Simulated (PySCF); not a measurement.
# C8H13NO3Si: NMR shielding calculation

System: C8H13NO3Si.
Method: GIAO PBE0/6-31G* NMR shielding, non-relativistic, gas phase (PySCF 2.14.0).

The geometry comes from this level: GFN2-xTB. Figures and captions count atoms from 1; the log counts them from 0 in places.

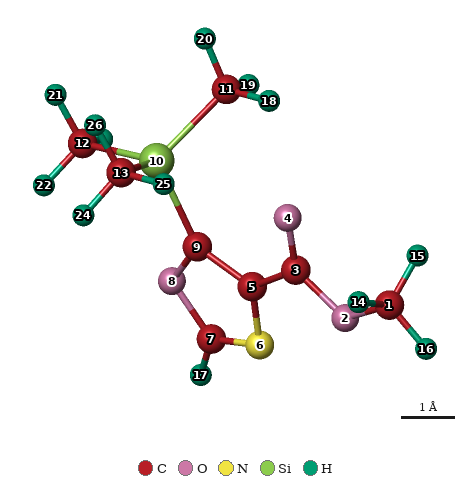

*The structure as given in the input (ball-and-stick view, seen at a tilt; atoms are numbered from 1 in the order of the input).*

Bond lengths as drawn: C–C 1.38 to 1.46 Å, C–H 1.07 to 1.09 Å, C–N 1.29 to 1.37 Å, C–O 1.21 to 1.42 Å and C–Si 1.90 to 1.91 Å.

Summary:

```tsv
quantity	value
outcome	converged
total energy	−881.814994 hartree
HOMO	−7.04 eV
LUMO	−0.90 eV
dipole moment	0.56 D
isotropic shielding, C	36.9 to 198.4 ppm
isotropic shielding, O	−31.2 to 170.1 ppm
isotropic shielding, N	1.4 ppm
isotropic shielding, Si	420.3 ppm
isotropic shielding, H	24.8 to 32.5 ppm
hardware	1 CPU thread, shared host
wall time	56 s
peak memory	1.1 GiB
```

Input file:
```
{"job": {"xc": "PBE0", "basis": "6-31G*", "kind": "nmr", "pop": false}, "charge": 0, "multiplicity": 1}
C      4.075771     0.991769     0.466700
O      3.237298     0.077107    -0.220259
C      1.930825     0.204794     0.000940
O      1.450452     1.039042     0.737524
C      1.126659    -0.766494    -0.736718
N      1.631463    -1.724384    -1.577734
C      0.594405    -2.352458    -2.009188
O     -0.568351    -1.892942    -1.525058
C     -0.246805    -0.872672    -0.704605
Si    -1.598751     0.088707     0.213900
C     -1.528915     1.905899    -0.344184
C     -3.236005    -0.728699    -0.323930
C     -1.316611    -0.115756     2.084068
H      3.949544     0.886918     1.546670
H      3.830349     2.018327     0.185295
H      5.093853     0.748179     0.175043
H      0.588682    -3.176689    -2.694153
H     -0.578996     2.346943    -0.061761
H     -1.639035     2.004547    -1.420578
H     -2.317983     2.486916     0.123110
H     -4.085211    -0.247345     0.150599
H     -3.263399    -1.780668    -0.055752
H     -3.380169    -0.662980    -1.398267
H     -1.306195    -1.160802     2.381344
H     -0.366679     0.324115     2.368495
H     -2.097240     0.381240     2.651773
```

The first line tells a small driver script what to run in PySCF; the rest is the geometry in Å.

Command:
```bash
OMP_NUM_THREADS=1 python <driver script> task.json out
```

What the program printed:
```
coarse grid: 22696 points
cycle   1  E = -881.7063915605  dE =  2.187e+00  |g| = 1.046e+00  |ddm| = 4.987e+00
cycle   2  E = -881.3534352280  dE =  3.530e-01  |g| = 1.701e+00  |ddm| = 2.180e+00
cycle   3  E = -881.9147110153  dE = -5.613e-01  |g| = 3.341e-01  |ddm| = 1.532e+00
cycle   4  E = -881.9362518733  dE = -2.154e-02  |g| = 9.634e-02  |ddm| = 3.271e-01
cycle   5  E = -881.9377588621  dE = -1.507e-03  |g| = 3.695e-02  |ddm| = 8.945e-02
cycle   6  E = -881.9380384415  dE = -2.796e-04  |g| = 1.125e-02  |ddm| = 3.778e-02
cycle   7  E = -881.9380633821  dE = -2.494e-05  |g| = 4.673e-03  |ddm| = 1.309e-02
cycle   8  E = -881.9380680943  dE = -4.712e-06  |g| = 7.879e-04  |ddm| = 4.089e-03
final grid: 216048 points
cycle   9  E = -881.8149408602  dE = -2.700e-05  |g| = 1.567e-02  |ddm| = 3.382e-02
cycle  10  E = -881.8148774365  dE =  6.342e-05  |g| = 2.404e-02  |ddm| = 2.895e-02
cycle  11  E = -881.8149902437  dE = -1.128e-04  |g| = 4.158e-03  |ddm| = 1.870e-02
cycle  12  E = -881.8149939783  dE = -3.735e-06  |g| = 6.190e-04  |ddm| = 3.601e-03
cycle  13  E = -881.8149940562  dE = -7.798e-08  |g| = 1.565e-04  |ddm| = 6.271e-04
cycle  14  E = -881.8149940607  dE = -4.499e-09  |g| = 6.815e-05  |ddm| = 1.942e-04
cycle  15  E = -881.8149940618  dE = -1.019e-09  |g| = 2.139e-05  |ddm| = 8.128e-05
cycle  16  E = -881.8149940618  dE = -9.322e-11  |g| = 6.789e-06  |ddm| = 2.197e-05
```

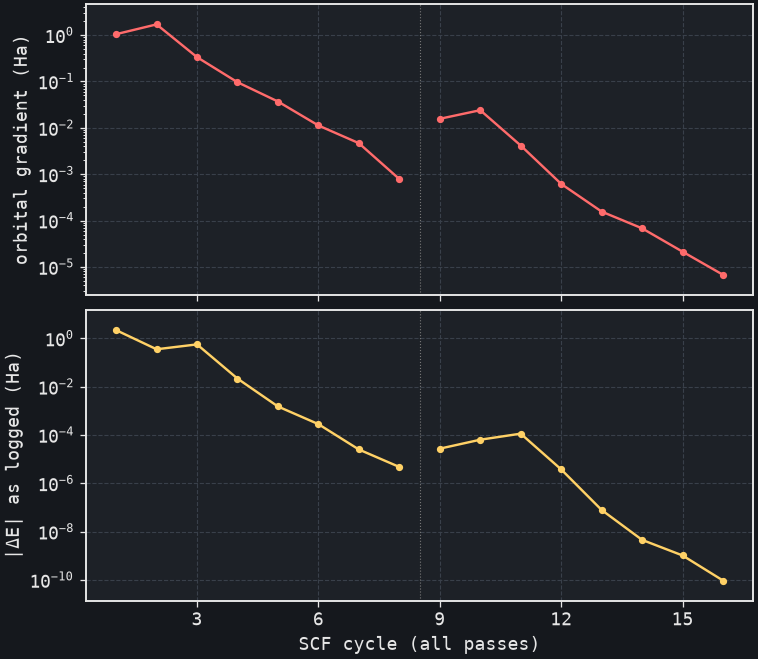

*Convergence of the self-consistent field: orbital gradient and size of the energy change against the SCF cycle. The dotted line marks the change from a coarse to the final integration grid.*

The first 8 cycles use a coarse grid, the final grid takes over at cycle 9, and the field converges after 16 cycles in all.

```
converged SCF energy = -881.8149940618

GIAO shielding tensors (ppm)
atom      isotropic    diamagn.    paramagn.     s11        s22        s33       span
  0 C      145.460     242.356     -96.897    118.574    131.805    186.001     67.427
  1 O      170.080     391.999    -221.919      3.018    247.751    259.470    256.453
  2 C       39.614     254.833    -215.219    -43.396     68.763     93.475    136.871
  3 O      -31.160     406.887    -438.046   -259.778   -155.845    322.145    581.924
  4 C       57.769     258.368    -200.599    -15.482     70.335    118.454    133.936
  5 N        1.426     329.907    -328.481   -190.700    -50.798    245.776    436.476
  6 C       51.649     258.518    -206.869    -12.817     67.558    100.204    113.021
  7 O       26.316     401.634    -375.318   -119.866    -33.655    232.470    352.336
  8 C       36.884     263.126    -226.242    -53.076     34.135    129.592    182.669
  9 Si     420.277     885.584    -465.306    396.141    430.315    434.377     38.236
 10 C      198.421     254.655     -56.235    193.707    197.353    204.203     10.496
 11 C      197.967     251.381     -53.414    195.995    196.009    201.897      5.902
 12 C      198.405     254.653     -56.248    193.686    197.345    204.182     10.496
 13 H       28.286      27.710       0.576     24.323     26.637     33.898      9.575
 14 H       28.288      27.711       0.577     24.325     26.637     33.902      9.577
 15 H       28.550      27.333       1.217     24.479     27.283     33.888      9.409
 16 H       24.765      28.373      -3.608     20.834     25.406     28.053      7.219
 17 H       31.286      33.912      -2.626     25.213     30.489     38.155     12.942
 18 H       32.486      32.660      -0.174     28.474     29.917     39.065     10.591
 19 H       32.391      31.353       1.038     28.134     29.612     39.428     11.293
 20 H       32.298      29.793       2.505     27.515     30.104     39.275     11.760
 21 H       31.971      31.004       0.968     27.859     29.428     38.627     10.768
 22 H       31.972      31.005       0.967     27.861     29.430     38.625     10.763
 23 H       32.483      32.658      -0.174     28.471     29.917     39.062     10.591
 24 H       31.285      33.910      -2.625     25.215     30.489     38.151     12.935
 25 H       32.390      31.350       1.040     28.134     29.611     39.426     11.293
```

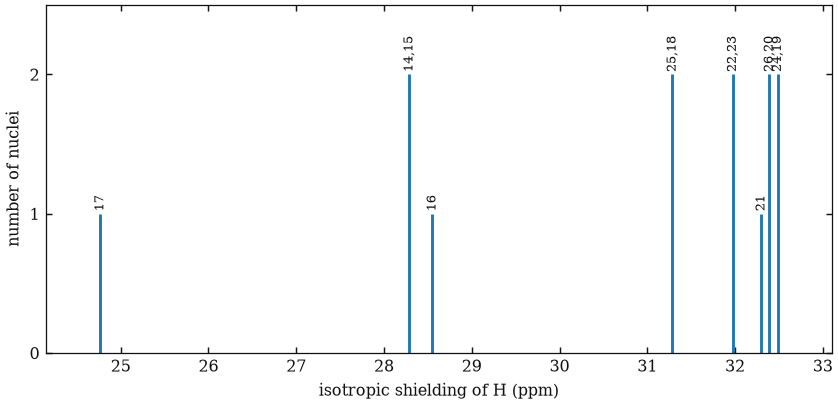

*Isotropic shieldings of the hydrogen nuclei in this fixed geometry, labelled by atom number; shielding grows to the right, so chemical shift grows to the left.*

The least shielded is H17 (24.8 ppm), the most shielded H19 (32.5 ppm).

Hardware used: one thread of Arm Neoverse V1. The machine was shared with other jobs.
